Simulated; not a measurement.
# Si3Bi: from a guess to a relaxed structure, part 3 of 3

Where does this trial cell of Si3Bi go when cell and atoms are let free?

DFT PBE, scalar-relativistic, plane waves, PAW. Earlier steps stand in the parts before.

**4. Full relaxation**

The end of the coarse run is made exact in the group found at a tolerance of 0.06 Å and reduced to its primitive cell.

input.yaml reads:

```yaml
crystal:
  lattice:
    - [5.4812131295, 0.0, 0.0]
    - [0.0, 5.4812131295, 0.0]
    - [0.0, 0.0, 5.4812131295]
  atoms:
    - { symbol: Si, position: [0.0, 0.5, 0.5] }
    - { symbol: Si, position: [0.5, 0.0, 0.5] }
    - { symbol: Si, position: [0.5, 0.5, 0.0] }
    - { symbol: Bi, position: [0.5, 0.5, 0.5] }
basis:
  ecutwfc: 420
kpoints:
  mp_grid: { grid: [8, 8, 8] }
hamiltonian:
  xc: pbe
scf:
  occupations: { method: gaussian, width: 0.1 }
output:
  forces: true
  stress: true
  eigenvalues: true
relax:
  adjacent_minimum: "off"
  f_tol: 0.01
  max_steps: 80
  cell: { stress_tol: 0.05 }
```

Command:

```console
$ dft run input.yaml --threads 1 --pin off --max-ram 2560MiB --backend cpu --events-out ev --progress --plain --runs-dir out
```

Log:

```text
Warning: RAYON_NUM_THREADS=1 ignored (pool sized by the plan → 1); use --threads N
Engine: dft, x86_64-unknown-linux-gnu
Pseudopotentials: kind: paw
Pseudopotential: Si, paw, valence charge 4, recommended cutoff 420 eV (normal), Si.paw
Pseudopotential: Bi, paw, valence charge 15, recommended cutoff 420 eV (normal), Bi.paw
Functional definition: PBE
  parameter kappa = 0.804
  parameter beta = 0.06672455060314922
  exchange = pbe_x(kappa = kappa, mu = beta*pi^2/3)
  correlation = pbe_c(beta = beta)
Crystal: 4 atoms, lattice volume = 164.676 Å³
Basis set: ecut = 420 eV, 3191 PW (Γ), exchange–correlation on 80×80×80 points (8 copies of the dense FFT grid, shifted against one another)
Bands: 18, of which v1, the nominal top of the filled ones, is band 14 counted from 1 (13 counted from 0)
Symmetry: 48 space group operations
Space group: Pm-3m (ITA 221), of the structure as read, at distance tolerance 5.5e-5 Å
k-points: 35 of 512
Non-local potential: Si, projectors of the file, l = 0: 2, l = 1: 2, l = 2: 2
Non-local potential: Bi, projectors of the file, l = 0: 2, l = 1: 2, l = 2: 2, l = 3: 2
PAW form: soft (Blöchl's): semilocal exchange-correlation on the pseudo side does not see the compensation charge
PAW one-centre angular grid: Si, 110 points (default); XC on 64 Gauss nodes
PAW one-centre angular grid: Bi, 590 points (default); XC on 64 Gauss nodes
Initial density: superposition of atomic densities (neutral atoms: chi_scale 0, normalization atom), corrected by the library's trained network
Initial wavefunctions: pseudopotential atomic-orbital guess
Functional: x = pbe(κ = 0.804, μ = 0.2195149727645171), c = pbe(β = 0.06672455060314922)
SCF iter   1: F=—  HF=-14296.254773 eV  |F-HF|=—  |Δ(HF+E_count)|=         —  Δρ=3.42e-3  dr2=2.19e-2  ethr=1.77e-3  ⟨swp⟩=7.1  Hψ=3656  notcnv=0
preconditioner: auto → LDOS  [metal: Δε(μ)=0.032 eV  Ē_g=5.740 eV  σ=0.100 eV  W_gap=0.18  n_scr=26 (ndim 8)  ℏωp=11.9 eV  f_vac=0.103  D(μ)=6.91/eV (n_scr^D=56)  β→1.0]
SCF iter   2: F=—  HF=-14296.257248 eV  |F-HF|=—  |Δ(HF+E_count)|=   2.47e-3  Δρ=7.12e-4  dr2=5.15e-4  ethr=8.10e-5  ⟨swp⟩=2.6  Hψ=1241  notcnv=0
SCF iter   3: F=—  HF=-14296.258286 eV  |F-HF|=—  |Δ(HF+E_count)|=   1.04e-3  Δρ=1.90e-4  dr2=1.07e-4  ethr=1.91e-6  ⟨swp⟩=2.6  Hψ=1083  notcnv=0
SCF iter   4: F=—  HF=-14296.258383 eV  |F-HF|=—  |Δ(HF+E_count)|=   9.65e-5  Δρ=1.05e-4  dr2=2.25e-5  ethr=3.95e-7  ⟨swp⟩=2.1  Hψ=1076  notcnv=0
SCF iter   5: F=—  HF=-14296.258422 eV  |F-HF|=—  |Δ(HF+E_count)|=   3.89e-5  Δρ=1.82e-5  dr2=1.58e-6  ethr=8.32e-8  ⟨swp⟩=2.0  Hψ=1082  notcnv=0
SCF iter   6: F=-14296.258423 eV  HF=-14296.258423 eV  |F-HF|=3.02e-8  |Δ(HF+E_count)|=   1.11e-6  Δρ=4.14e-6  dr2=7.47e-8  ethr=3.70e-10  ⟨swp⟩=5.8  Hψ=3459  notcnv=0
SCF 1 converged in 6 iterations: F = -14296.258423 eV  dr2 = 7.47e-8
relax step   1: F+E_penalty+E_count = -14296.25842270 eV  Δ(F+E_penalty+E_count) = +0.000e0 eV  max|allowed force component| = 2.086e-28 eV/Å  Δτ_max = 0.0000 Å  P = +1.098 GPa  Ω = 164.676 Å³  (6 SCF iters, dr2 threshold 1.00e-7 eV, accepted)
Crystal: 4 atoms, lattice volume = 171.428 Å³
Basis set: ecut = 420 eV, 3407 PW (Γ), exchange–correlation on 80×80×80 points (8 copies of the dense FFT grid, shifted against one another)
Initial density: handed on by an earlier stage of this run
Initial wavefunctions: those handed on with the density
iter 1 solved again at ethr=4.35e-6 eV; its pass at ethr=3.10e-3 eV (dr2=1.18e-3 eV) is discarded
SCF iter   1: F=—  HF=-14296.283245 eV  |F-HF|=—  |Δ(HF+E_count)|=         —  Δρ=7.15e-4  dr2=1.69e-3  ethr=4.35e-6  ⟨swp⟩=3.1  Hψ=5105  notcnv=0
eigensolver tolerance schedule calibrated: the retry pair's looser diagonalisation under-reported the residual by θ = 0.31 (0.11/decade); ethr = c·dr2/N_el runs at the constant in force after the calibration composes with the one it found (an armed cap, an earlier calibration), c = 8.7e-2
preconditioner: auto → LDOS  [metal: Δε(μ)=0.027 eV  Ē_g=5.638 eV  σ=0.100 eV  W_gap=0.15  n_scr=26 (ndim 8)  ℏωp=11.7 eV  f_vac=0.112  D(μ)=6.95/eV (n_scr^D=56)  β→1.0]
SCF iter   2: F=—  HF=-14296.282770 eV  |F-HF|=—  |Δ(HF+E_count)|=   4.75e-4  Δρ=2.62e-4  dr2=2.23e-4  ethr=4.35e-6  ⟨swp⟩=2.5  Hψ=1026  notcnv=0
SCF iter   3: F=—  HF=-14296.282766 eV  |F-HF|=—  |Δ(HF+E_count)|=   3.48e-6  Δρ=8.46e-5  dr2=2.47e-5  ethr=7.22e-7  ⟨swp⟩=2.6  Hψ=909  notcnv=0
SCF iter   4: F=—  HF=-14296.282762 eV  |F-HF|=—  |Δ(HF+E_count)|=   3.99e-6  Δρ=3.16e-5  dr2=1.42e-6  ethr=8.00e-8  ⟨swp⟩=2.0  Hψ=1091  notcnv=0
SCF iter   5: F=-14296.282762 eV  HF=-14296.282762 eV  |F-HF|=8.81e-8  |Δ(HF+E_count)|=   4.69e-7  Δρ=9.18e-6  dr2=9.27e-8  ethr=1.30e-9  ⟨swp⟩=7.1  Hψ=3328  notcnv=0
SCF 2 converged in 5 iterations: F = -14296.282762 eV  dr2 = 9.27e-8
relax step   2: F+E_penalty+E_count = -14296.28276181 eV  Δ(F+E_penalty+E_count) = -2.434e-2 eV  max|allowed force component| = 7.468e-29 eV/Å  Δτ_max = 0.0000 Å  P = +0.116 GPa  Ω = 171.428 Å³  energy of the carried Pulay correction = -5.638e-4 eV  (5 SCF iters, dr2 threshold 4.00e-7 eV, accepted)
Crystal: 4 atoms, lattice volume = 172.264 Å³
iter 1 solved again at ethr=8.37e-8 eV; its pass at ethr=3.10e-3 eV (dr2=2.26e-5 eV) is discarded
SCF iter   1: F=—  HF=-14296.283010 eV  |F-HF|=—  |Δ(HF+E_count)|=         —  Δρ=8.42e-5  dr2=2.43e-5  ethr=8.37e-8  ⟨swp⟩=3.1  Hψ=4562  notcnv=0
preconditioner: auto → LDOS  [metal: Δε(μ)=0.028 eV  Ē_g=5.620 eV  σ=0.100 eV  W_gap=0.15  n_scr=26 (ndim 8)  ℏωp=11.7 eV  f_vac=0.113  D(μ)=6.96/eV (n_scr^D=56)  β→1.0]
SCF iter   2: F=—  HF=-14296.283017 eV  |F-HF|=—  |Δ(HF+E_count)|=   7.03e-6  Δρ=3.18e-5  dr2=3.29e-6  ethr=8.37e-8  ⟨swp⟩=2.8  Hψ=1098  notcnv=0
SCF iter   3: F=—  HF=-14296.283016 eV  |F-HF|=—  |Δ(HF+E_count)|=   1.69e-7  Δρ=1.21e-5  dr2=4.70e-7  ethr=1.22e-8  ⟨swp⟩=2.3  Hψ=1020  notcnv=0
SCF iter   4: F=-14296.283016 eV  HF=-14296.283016 eV  |F-HF|=1.87e-8  |Δ(HF+E_count)|=   8.76e-8  Δρ=4.21e-6  dr2=2.65e-8  ethr=1.25e-10  ⟨swp⟩=4.5  Hψ=3214  notcnv=0
SCF 3 converged in 4 iterations: F = -14296.283016 eV  dr2 = 2.65e-8
relax step   3: F+E_penalty+E_count = -14296.28301636 eV  Δ(F+E_penalty+E_count) = -2.546e-4 eV  max|allowed force component| = 2.197e-29 eV/Å  Δτ_max = 0.0000 Å  P = +0.008 GPa  Ω = 172.264 Å³  energy of the carried Pulay correction = -6.321e-4 eV  (4 SCF iters, dr2 threshold 3.38e-8 eV, accepted)
Initial wavefunctions: pseudopotential atomic-orbital guess (no wavefunctions were taken with the density)
iter 1 solved again at ethr=1.18e-7 eV; its pass at ethr=3.10e-3 eV (dr2=3.18e-5 eV) is discarded
SCF iter   1: F=—  HF=-14296.281257 eV  |F-HF|=—  |Δ(HF+E_count)|=         —  Δρ=1.29e-4  dr2=1.07e-6  ethr=1.18e-7  ⟨swp⟩=4.0  Hψ=5906  notcnv=0
preconditioner: auto → LDOS  [metal: Δε(μ)=0.028 eV  Ē_g=5.620 eV  σ=0.100 eV  W_gap=0.15  n_scr=26 (ndim 8)  ℏωp=11.7 eV  f_vac=0.112  D(μ)=6.96/eV (n_scr^D=56)  β→1.0]
SCF iter   2: F=—  HF=-14296.283692 eV  |F-HF|=—  |Δ(HF+E_count)|=   2.43e-3  Δρ=9.83e-6  dr2=1.54e-7  ethr=3.96e-9  ⟨swp⟩=3.0  Hψ=1174  notcnv=0
SCF iter   3: F=—  HF=-14296.283692 eV  |F-HF|=—  |Δ(HF+E_count)|=   3.77e-7  Δρ=3.25e-6  dr2=2.75e-8  ethr=5.72e-10  ⟨swp⟩=2.0  Hψ=1095  notcnv=0
SCF iter   4: F=—  HF=-14296.283692 eV  |F-HF|=—  |Δ(HF+E_count)|=   7.64e-7  Δρ=1.18e-6  dr2=4.61e-9  ethr=1.02e-10  ⟨swp⟩=2.0  Hψ=1092  notcnv=0
SCF iter   5: F=—  HF=-14296.283692 eV  |F-HF|=—  |Δ(HF+E_count)|=   2.49e-8  Δρ=2.86e-7  dr2=6.00e-10  ethr=1.71e-11  ⟨swp⟩=2.5  Hψ=1002  notcnv=0
SCF iter   6: F=-14296.283692 eV  HF=-14296.283692 eV  |F-HF|=7.28e-12  |Δ(HF+E_count)|=  3.95e-10  Δρ=6.40e-8  dr2=2.14e-11  ethr=1.00e-12  ⟨swp⟩=4.1  Hψ=2808  notcnv=0
SCF 4 converged in 6 iterations: F = -14296.283692 eV  dr2 = 2.14e-11
relax step   4: F+E_penalty+E_count = -14296.28369241 eV  Δ(F+E_penalty+E_count) = -6.760e-4 eV  max|allowed force component| = 5.360e-29 eV/Å  Δτ_max = 0.0000 Å  P = +0.010 GPa  Ω = 172.264 Å³  stress off target by 1.01e-2 GPa  SCF on the basis re-selected at this cell (its energy is not comparable with the rows above)  (6 SCF iters)
basis re-selected at this cell: Δ(F+E_penalty+E_count) = -6.760e-4 eV, ΔP = +0.002 GPa vs the last step (what re-selecting the basis moved, of the pressure what is left beyond the Pulay correction that the steps carried, after the strain that the cell walked since its last selection, with what the two solves' SCF thresholds leave and, on support functions, any second-order correction that the steps lacked; it is no measure of the basis error at this ecutwfc). This SCF's stress stands 1.01e-2 GPa from its target on what of the cell is left free (relax.cell.stress_tol is 5.00e-2 GPa) and its largest allowed force component is 5.36e-29 eV/Å (relax.f_tol is 1.00e-2 eV/Å): within both
SCF converged after 6 iterations
Free energy (F): -14296.283692 eV
Harris-Foulkes:  -14296.283692 eV  (|F-HF|=7.28e-12)
Internal energy: -14296.248892 eV  (E = F + TS)
E sigma→0 (E₀):  -14296.266292 eV
Entropy (-TS):   -0.034800 eV (-8.700 meV/atom)
Fermi energy:    2.330321 eV
--- Per-component energies (eV) ---
  E_band       = -244.708708
  E_kinetic    = 407.197457
  E_local      = -2705.485043  (includes V_loc(G=0)·N_el)
  E_nonlocal   = 640.083453
  E_hartree    = 988.575815
  E_xc         = -308.257522
  E_vxc        = -272.465403  (∫ρ·V_xc dr)
  E_paw        = -12199.029278  (= ΣΔE_a)
  E_vpaw       = -291.190568  (= ΣTr[D̂ρ^β])
  E_aug_tail   = -0.000410  (compensation charges beyond the density's cutoff)
  E_ewald      = -1119.333364
  E_smearing   = -0.034800  (= −TS)
  E_closure    = 0.000000  (closes the sum)
  Σ components = -14296.283692   (vs F -14296.283692, Δ=0.00e0)
--- Forces (eV/Å), atoms counted from 1 ---
  atom   1  Si     0.00000000    -0.00000000    -0.00000000
  atom   2  Si     0.00000000    -0.00000000    -0.00000000
  atom   3  Si    -0.00000000     0.00000000     0.00000000
  atom   4  Bi    -0.00000000    -0.00000000     0.00000000
  max |Σ_I F_I| component: 7.17e-29 eV/Å
--- Stress (GPa, compression-positive) ---
        0.010095       0.000000      -0.000000
        0.000000       0.010095       0.000000
       -0.000000       0.000000       0.010095
  P = ⅓ Tr σ = 0.0101 GPa (0.101 kbar)
--- Band table (eV; the first three rows and the last of 35) ---
  k-point 0: bands = ["-20.6057", "-20.6057", "-20.5274", "-20.5274", "-20.5274", "-9.8606", "-3.7584", "-3.7584", "-2.6521", "-1.7745", "-1.7745", "-1.7745", "3.2156", "3.2156", "3.2156", "3.3226", "3.3226", "3.3226"]
  k-point 1: bands = ["-20.6057", "-20.6052", "-20.5274", "-20.5274", "-20.5274", "-9.8348", "-4.0705", "-3.7529", "-2.8800", "-1.7519", "-1.7519", "-1.0373", "3.0962", "3.0962", "3.1303", "3.1989", "3.2906", "3.2906"]
  k-point 2: bands = ["-20.6057", "-20.6040", "-20.5275", "-20.5275", "-20.5274", "-9.7693", "-4.6683", "-3.7394", "-2.9697", "-1.6952", "-1.6952", "0.2212", "2.7744", "2.7744", "2.9429", "2.9752", "3.2968", "3.2968"]
  k-point 34: bands = ["-20.6004", "-20.6004", "-20.5279", "-20.5279", "-20.5279", "-9.2372", "-5.1649", "-5.1649", "-5.1649", "0.9126", "0.9126", "0.9126", "3.3787", "3.3787", "3.8403", "3.8403", "3.8403", "4.6048"]
--- Relaxed structure (3 steps of the walk, 3 accepted, 1 SCFs on fresh bases) ---
  F+E_penalty+E_count = -14296.28369241 eV   max|allowed force component| = 5.360e-29 eV/Å   (the final SCF, on the basis selected at the relaxed cell)
  cell:  # Å, volume = 172.2644 Å³
    - [5.564145774155763, 3.2098832406453932e-34, 1.2839532962581572e-34]
    - [3.2098832406453932e-34, 5.564145774155763, 0.0]
    - [1.2839532962581572e-34, 0.0, 5.564145774155763]
  atoms:
    - { symbol: Si, position: [-4.260654224357969e-47, 0.5, 0.5] }
    - { symbol: Si, position: [0.5, 2.0114692655211846e-46, 0.5] }
    - { symbol: Si, position: [0.5, 0.5, 2.1304607504144891e-47] }
    - { symbol: Bi, position: [0.5, 0.5, 0.5] }
```

Run time: 14 s. Hardware: 1 thread of Intel Xeon 6975P-C (Granite Rapids), shared host; peak memory 0.46 GiB.

Relaxation path:

```csv
step,energy from step 1 (eV/cell),largest force component (eV/Å),pressure (GPa),volume (Å³)
1,0.0000,0.0000,1.10,164.68
2,-0.0243,0.0000,0.12,171.43
3,-0.0246,0.0000,0.01,172.26
4,-0.0253,0.0000,0.01,172.26
```

Step 1 is the start. Step 4 repeats the geometry before it on a plane-wave basis chosen anew for that cell, so its energy need not be comparable with the rows above.

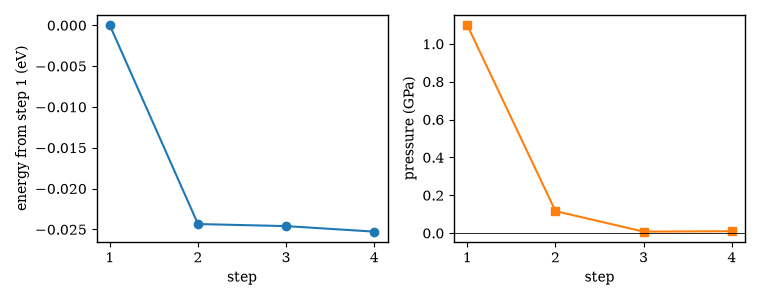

Energy and pressure along the relaxation.

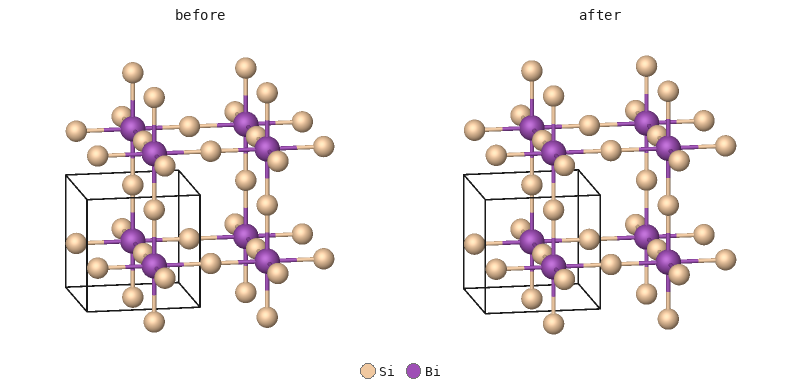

Before and after, at one scale.

|  | before | after | change |
| --- | --- | --- | --- |
| a (Å) | 5.481 | 5.564 | +1.5 % |
| b (Å) | 5.481 | 5.564 | +1.5 % |
| c (Å) | 5.481 | 5.564 | +1.5 % |
| volume (Å³/atom) | 41.17 | 43.07 | +4.6 % |
| shortest distance (Å) | 2.741 | 2.782 | +1.5 % |
| space group (0.01 Å) | Pm-3m | Pm-3m | same |

Forces and stress were held to the start's 48 operations: a distortion of lower symmetry was not tested.

**5. Variant: occupations.method tetrahedron_uncorrected, chi_scale 0.3, width left out**

input.yaml reads:

```yaml
crystal:
  lattice:
    - [5.5641457742, 0.0, 0.0]
    - [0.0, 5.5641457742, 0.0]
    - [0.0, 0.0, 5.5641457742]
  atoms:
    - { symbol: Si, position: [0.0, 0.5, 0.5] }
    - { symbol: Si, position: [0.5, 0.0, 0.5] }
    - { symbol: Si, position: [0.5, 0.5, 0.0] }
    - { symbol: Bi, position: [0.5, 0.5, 0.5] }
basis:
  ecutwfc: 420
kpoints:
  mp_grid: { grid: [8, 8, 8] }
hamiltonian:
  xc: pbe
scf:
  occupations: { method: tetrahedron_uncorrected }
  initial_density: { chi_scale: 0.3 }
output:
  forces: true
  eigenvalues: true
  stress: true
```

Command:

```console
$ dft run input.yaml --threads 1 --pin off --max-ram 2560MiB --backend cpu --events-out ev --progress --plain --runs-dir out
```

Log, shortened:

```text
Warning: RAYON_NUM_THREADS=1 ignored (pool sized by the plan → 1); use --threads N
[...]
[... 4 set-up lines as earlier in the session ...]
[...]
Crystal: 4 atoms, lattice volume = 172.264 Å³
[...]
  atom   4  Bi     0.00000000    -0.00000000     0.00000000
[...]
--- Stress (GPa, compression-positive) ---
       -0.026947      -0.000000      -0.000000
        0.000000      -0.026947       0.000000
        0.000000       0.000000      -0.026947
  P = ⅓ Tr σ = -0.0269 GPa (-0.269 kbar)
--- Band table (eV; the first three rows and the last of 35) ---
  k-point 0: bands = ["-20.6624", "-20.6624", "-20.5837", "-20.5837", "-20.5837", "-9.8923", "-3.7574", "-3.7574", "-2.6601", "-1.7934", "-1.7934", "-1.7934", "3.2200", "3.2200", "3.2200", "3.3236", "3.3236", "3.3236"]
[...]
```

It took 3.2 s on 1 thread of Intel Xeon 6975P-C (Granite Rapids), shared host; peak memory 0.42 GiB.

| run | ending | energy change | pressure (GPa) | gap (eV) | force (eV/Å) | cycles | time |
| --- | --- | --- | --- | --- | --- | --- | --- |
| step 4 | converged | 0 | 0.0 | 0.00 | 0.00 | - | 14 s |
| variant | converged | +18.3 meV/atom (σ→0) | 0.0 | 0.00 | 0.00 | 8 | 3.2 s |

Changing the smearing and start moves the energy by +18.3 meV/atom (σ→0 values).

**6. Summary of results**

The summary covers parts 1 to 3. Changes of volume or cell count from the first structure of part 1.

| quantity | value |
| --- | --- |
| symmetry at the end (tolerance 0.05 Å) | space group Pm-3m (No. 221) |
| conventional cell | a = 5.564 Å, b = 5.564 Å, c = 5.564 Å, α = 90.00°, β = 90.00°, γ = 90.00° |
| volume | 43.07 Å³/atom |
| energy over the elements | +1.93 eV/atom |
| gap on the mesh | none (metal) |

**Reading.** The space group Pm-3m (No. 221) is kept, and the volume per atom grows by 86.4 % from the first guess. The formation energy is positive, so the separate elements lie lower. No finished test with a distortion of lower symmetry is shown, so the end may be a saddle point. Spin-orbit coupling is left out for Bi.
